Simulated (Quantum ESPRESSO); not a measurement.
# MgI2 (invented, fluorite type): band edges, effective masses and transport, part 5 of 6

How do electrons and holes move in MgI2 (invented, fluorite type)? Find the band edges, their curvature and the transport coefficients against doping.

Quantum ESPRESSO 7.5; DFT PBE, scalar-relativistic, plane waves, GBRV ultrasoft pseudopotentials.

So far, gap on the ground-state mesh (eV): step 2 (a first look on a coarse mesh) 0.349; step 3 (relaxation) 0.588. The relaxed cell has a = 7.528 Å (conventional setting).

## Step 7: Curvature at the band edges

Central differences along 13 directions give the curvature at each extremum. Two step lengths are used, which the caption names.

Input file bands.in:

```
&control
  verbosity = 'high'
   calculation = 'bands'
   prefix = 'x'
   outdir = './tmp'
   pseudo_dir = './pseudo'
/
&system
  nbnd = 21
   ibrav = 0
   nat = 3
   ntyp = 2
   ecutwfc = 45.0
   ecutrho = 270.0
   occupations = 'fixed'
/
&electrons
  diago_full_acc = .true.
  diago_thr_init = 1.0d-9
   conv_thr = 1.0d-12
   mixing_beta = 0.7
   electron_maxstep = 100
/
ATOMIC_SPECIES
 Mg     24.3050  Mg.upf
 I     126.9045  I.upf
CELL_PARAMETERS angstrom
     0.000000000    3.763821649    3.763821649
     3.763821649    0.000000000    3.763821649
     3.763821649    3.763821649    0.000000000
ATOMIC_POSITIONS crystal
 Mg     0.000000000   0.000000000   0.000000000
 I      0.250000000   0.250000000   0.250000000
 I      0.750000000   0.750000000   0.750000000
K_POINTS crystal
 159
   0.000000000  0.000000000  0.000000000 1
   0.000000000  0.004792247  0.004792247 1
   0.004792247  0.000000000  0.004792247 1
   0.004792247  0.004792247  0.000000000 1
   0.003388630  0.003388630  0.006777260 1
  -0.003388630  0.003388630  0.000000000 1
   0.003388630  0.006777260  0.003388630 1
  -0.003388630  0.000000000  0.003388630 1
      [... 151 more points cut here ...]
```

Started as:

```bash
$ OMP_NUM_THREADS=1 mpirun -n 4 pw.x -nk 4 -in bands.in > bands.out
```

Output:

```text
[banner, memory and clock lines left out]
Program PWSCF v.7.5

     Atomic positions and unit cell read from directory:
     ./tmp/x.save/

     Message from routine setup:
     using ibrav=0 with symmetry is DISCOURAGED, use correct ibrav instead

     G-vector sticks info

     bravais-lattice index     =            0
     lattice parameter (alat)  =      10.0587  a.u.
     unit-cell volume          =     719.6374 (a.u.)^3
     number of atoms/cell      =            3
     number of atomic types    =            2
     number of electrons       =        24.00
     number of Kohn-Sham states=           21
     kinetic-energy cutoff     =      45.0000  Ry
     charge density cutoff     =     270.0000  Ry
     Exchange-correlation= SLA  PW   PBE  PBE
                           (   1   4   3   4   0   0   0)

     celldm(1)=  10.058724  celldm(2)=   0.000000  celldm(3)=   0.000000
     celldm(4)=   0.000000  celldm(5)=   0.000000  celldm(6)=   0.000000

     crystal axes: (cart. coord. in units of alat)
               a(1) = (   0.000000   0.707107   0.707107 )
               a(2) = (   0.707107   0.000000   0.707107 )
               a(3) = (   0.707107   0.707107   0.000000 )

     reciprocal axes: (cart. coord. in units 2 pi/alat)
               b(1) = ( -0.707107  0.707107  0.707107 )
               b(2) = (  0.707107 -0.707107  0.707107 )
               b(3) = (  0.707107  0.707107 -0.707107 )

     PseudoPot. # 1 for Mg read from file:
     ./pseudo/Mg.upf
     Pseudo is Ultrasoft, Zval = 10.0
     Using radial grid of  821 points,  7 beta functions with:
                l(1) =   0
                l(2) =   0
                l(3) =   0
                l(4) =   1
                l(5) =   1
                l(6) =   2
                l(7) =   2
     Q(r) pseudized with  8 coefficients,  rinner =    1.200   1.200   1.200
                                                       1.200   1.200

     PseudoPot. # 2 for I  read from file:
     ./pseudo/I.upf
     Pseudo is Ultrasoft + core correction, Zval =  7.0
     Using radial grid of  893 points,  6 beta functions with:
                l(1) =   0
                l(2) =   0
                l(3) =   1
                l(4) =   1
                l(5) =   2
                l(6) =   2
     Q(r) pseudized with  8 coefficients,  rinner =    1.500   1.500   1.500
                                                       1.500   1.500

     atomic species   valence    mass     pseudopotential
     Mg               10.00    24.30500     Mg( 1.00)
     I                 7.00   126.90450     I ( 1.00)

     48 Sym. Ops., with inversion, found

   Cartesian axes

     site n.     atom                  positions (alat units)
         1        Mg     tau(   1) = (   0.0000000   0.0000000   0.0000000  )
         2        I      tau(   2) = (   0.3535534   0.3535534   0.3535534  )
         3        I      tau(   3) = (   1.0606602   1.0606602   1.0606602  )

   Crystallographic axes

     site n.     atom                  positions (cryst. coord.)
         1        Mg     tau(   1) = (  0.0000000  0.0000000  0.0000000  )
         2        I      tau(   2) = (  0.2500000  0.2500000  0.2500000  )
         3        I      tau(   3) = (  0.7500000  0.7500000  0.7500000  )

     number of k points=   159
                       cart. coord. in units 2pi/alat
        k(    1) = (   0.0000000   0.0000000   0.0000000), wk =   0.0125786
        k(    2) = (   0.0067773  -0.0000000   0.0000000), wk =   0.0125786
        k(    3) = (  -0.0000000   0.0067773   0.0000000), wk =   0.0125786
        k(    4) = (   0.0000000  -0.0000000   0.0067773), wk =   0.0125786
        k(    5) = (   0.0047922   0.0047922   0.0000000), wk =   0.0125786
        k(    6) = (   0.0047922  -0.0047922   0.0000000), wk =   0.0125786
        [...]

                       cryst. coord.
        k(    1) = (   0.0000000   0.0000000   0.0000000), wk =   0.0125786
        k(    2) = (   0.0000000   0.0047922   0.0047922), wk =   0.0125786
        k(    3) = (   0.0047922   0.0000000   0.0047922), wk =   0.0125786
        k(    4) = (   0.0047922   0.0047922   0.0000000), wk =   0.0125786
        k(    5) = (   0.0033886   0.0033886   0.0067773), wk =   0.0125786
        k(    6) = (  -0.0033886   0.0033886   0.0000000), wk =   0.0125786
        [...]

     Dense  grid:    53977 G-vectors     FFT dimensions: (  54,  54,  54)

     Smooth grid:    29363 G-vectors     FFT dimensions: (  45,  45,  45)

     Dynamical RAM for                 wfc:       1.18 MB

     Dynamical RAM for     wfc (w. buffer):       1.18 MB

     Dynamical RAM for           str. fact:       1.65 MB

     Dynamical RAM for           local pot:       0.00 MB

     Dynamical RAM for          nlocal pot:       3.08 MB

     Dynamical RAM for                qrad:       3.52 MB

     Dynamical RAM for          rho,v,vnew:       6.07 MB

     Dynamical RAM for           G-vectors:       3.31 MB

     Dynamical RAM for          h,s,v(r/c):       0.08 MB

     Dynamical RAM for          <psi|beta>:       0.02 MB

     Dynamical RAM for                 psi:       2.35 MB

     Dynamical RAM for                hpsi:       2.35 MB

     Dynamical RAM for                spsi:       2.35 MB

     Dynamical RAM for      wfcinit/wfcrot:       2.36 MB

     Dynamical RAM for           addusdens:      43.24 MB

     Check: negative core charge=   -0.000002

     The potential is recalculated from file :
     ./tmp/x.save/charge-density

     Starting wfcs are   13 randomized atomic wfcs +    8 random wfcs

     Band Structure Calculation
     Davidson diagonalization with overlap

     Computing kpt #:     1  of    40 on this pool

     Computing kpt #:     2  of    40 on this pool

     Computing kpt #:     3  of    40 on this pool

     Computing kpt #:     4  of    40 on this pool

     Computing kpt #:     5  of    40 on this pool

     Computing kpt #:     6  of    40 on this pool
     c_bands:  2 eigenvalues not converged

     Computing kpt #:     7  of    40 on this pool
     c_bands:  2 eigenvalues not converged

     Computing kpt #:     8  of    40 on this pool
     c_bands:  2 eigenvalues not converged

     Computing kpt #:     9  of    40 on this pool
     c_bands:  2 eigenvalues not converged

     Computing kpt #:    10  of    40 on this pool

     Computing kpt #:    11  of    40 on this pool

     Computing kpt #:    12  of    40 on this pool

     Computing kpt #:    13  of    40 on this pool

     Computing kpt #:    14  of    40 on this pool

     Computing kpt #:    15  of    40 on this pool

     Computing kpt #:    16  of    40 on this pool

[...]
c_bands:  2 eigenvalues not converged

[...]
c_bands:  2 eigenvalues not converged

[...]
c_bands:  2 eigenvalues not converged

[...]
c_bands:  1 eigenvalues not converged

[...]
c_bands:  2 eigenvalues not converged

[...]
Computing kpt #:    33  of    40 on this pool

     Computing kpt #:    34  of    40 on this pool

     Computing kpt #:    35  of    40 on this pool

     Computing kpt #:    36  of    40 on this pool

     Computing kpt #:    37  of    40 on this pool

     Computing kpt #:    38  of    40 on this pool

     Computing kpt #:    39  of    40 on this pool

     Computing kpt #:    40  of    40 on this pool

     ethr =  1.00E-09,  avg # of iterations = 55.9

     End of band structure calculation

          k = 0.0000 0.0000 0.0000 (  3695 PWs)   bands (ev):

   -73.1980 -39.9506 -39.9506 -39.9506  -8.8039  -7.2694   1.1712   1.1712
     1.1712   3.0020   3.0020   3.0020   4.6833   7.2338   7.2338   7.2338
     9.3113   9.3113  10.6842  15.9848  15.9848

          k = 0.0068-0.0000 0.0000 (  3695 PWs)   bands (ev):

   -73.1980 -39.9506 -39.9506 -39.9506  -8.8038  -7.2695   1.1709   1.1709
     1.1717   2.9999   3.0022   3.0022   4.6849   7.2334   7.2344   7.2344
     9.3115   9.3124  10.6851  15.9793  15.9793

          k =-0.0000 0.0068 0.0000 (  3695 PWs)   bands (ev):

   -73.1980 -39.9506 -39.9506 -39.9506  -8.8038  -7.2695   1.1709   1.1709
     1.1717   2.9999   3.0022   3.0022   4.6849   7.2334   7.2344   7.2344
     9.3115   9.3124  10.6851  15.9793  15.9793

          k = 0.0000-0.0000 0.0068 (  3695 PWs)   bands (ev):

   -73.1980 -39.9506 -39.9506 -39.9506  -8.8038  -7.2695   1.1709   1.1709
     1.1717   2.9999   3.0022   3.0022   4.6849   7.2334   7.2344   7.2344
     9.3115   9.3124  10.6851  15.9793  15.9793

     [... levels at further points cut ...]
          k =-0.6680-0.0391-0.0391 (  3652 PWs)   bands (ev):

   -73.1980 -39.9506 -39.9506 -39.9506  -8.2406  -7.7467  -0.6683   0.3996
     0.4071   3.5528   3.5699   4.0548   5.2227   8.2335  10.1747  10.4503
    10.8706  11.0236  11.4446  12.7540  12.9394

     XML data file, pseudopotentials, collected wavefunctions
```

Elapsed: 60 s, on 4 MPI ranks of Arm Neoverse V1, shared host; peak memory 0.1 GiB; 4 min of CPU time.

Numbers from this step:

```
gap                             : 0.5878 eV
least direct gap at the extrema : 1.084 eV
```

Principal masses from central differences at 0.008 and 0.03 1/Å; none where several bands meet, where no mass tensor could be fitted or where the gap at the point is too small for a parabola; 0.04 and 0.08 1/Å away from Γ, extrapolated to zero step, since the plane-wave count jumps with k. Band extrema:

| band | point | k1 | k2 | k3 | valleys in the zone | degeneracy | E - E_VBM (eV) | direct gap there (eV) | m1 (m_e) | m2 (m_e) | m3 (m_e) | DOS mass of one valley (m_e) | conductivity mass (m_e) | non-parabolicity (1/eV) |
| --- | --- | --- | --- | --- | --- | --- | --- | --- | --- | --- | --- | --- | --- | --- |
| conduction | Γ | 0 | 0 | 0 | 1 | 1 | 0.5878 | 1.681 | 0.158 | 0.158 | 0.158 | 0.158 | 0.158 | - |
| conduction | X | 0 | 0.5 | 0.5 | 3 | 1 | 1.084 | 1.084 | 0.424 | 0.424 | 1.71 | 0.674 | 0.565 | - |
| valence | X | 0 | 0.5 | 0.5 | 3 | 1 | 0 | 1.084 | 0.245 | 2.1 | 2.1 | 1.03 | 0.596 | - |

Cartesian directions of the cell. Directional masses, by row:

| band | point | branch from the edge | offset from the edge (eV) | m along 100 (m_e) | m along 010 (m_e) | m along 001 (m_e) | m along 110 (m_e) | m along 101 (m_e) | m along 011 (m_e) | m along 111 (m_e) |
| --- | --- | --- | --- | --- | --- | --- | --- | --- | --- | --- |
| conduction | Γ | 1 | 0 | 0.158 | 0.158 | 0.158 | 0.158 | 0.158 | 0.158 | 0.158 |
| conduction | X | 1 | 0 | 1.71 | 0.424 | 0.424 | 0.679 | 0.679 | 0.424 | 0.565 |
| valence | X | 1 | 0 | 0.245 | 2.1 | 2.1 | 0.439 | 0.439 | 2.1 | 0.596 |

The band alignment (eV, zero at the valence-band maximum):

```csv
,energy (eV)
conduction Γ,0.59
conduction X,1.08
valence X,0.00
```

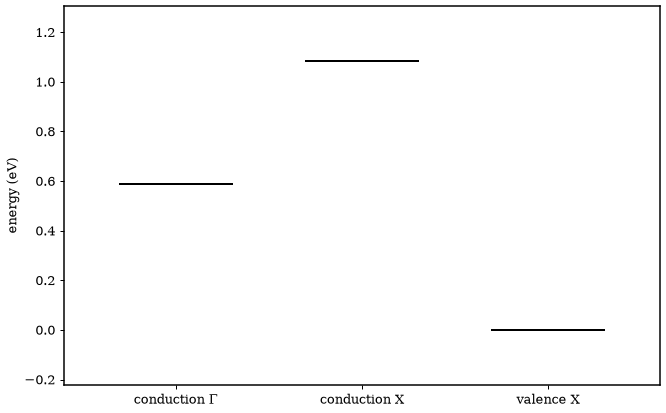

Band alignment.

The refined gap is 0.588 eV, within a few meV of the value on the ground-state mesh. Spin–orbit coupling is left out, and with these heavy atoms it can move the edges and change the masses.

[end of part 5 of 6]

[Launcher and loader lines and one remark on files are left out of these logs.]

[Logs are printed without paths, hosts, clocks, repeated set-up lines and the standing remarks that a program may print on its own settings, such as how far it seeks lower states.]

[Hosts, paths, dates, database ids (printed as entryN), source tags and the programs' standing remarks are cut or masked in the printed files.]
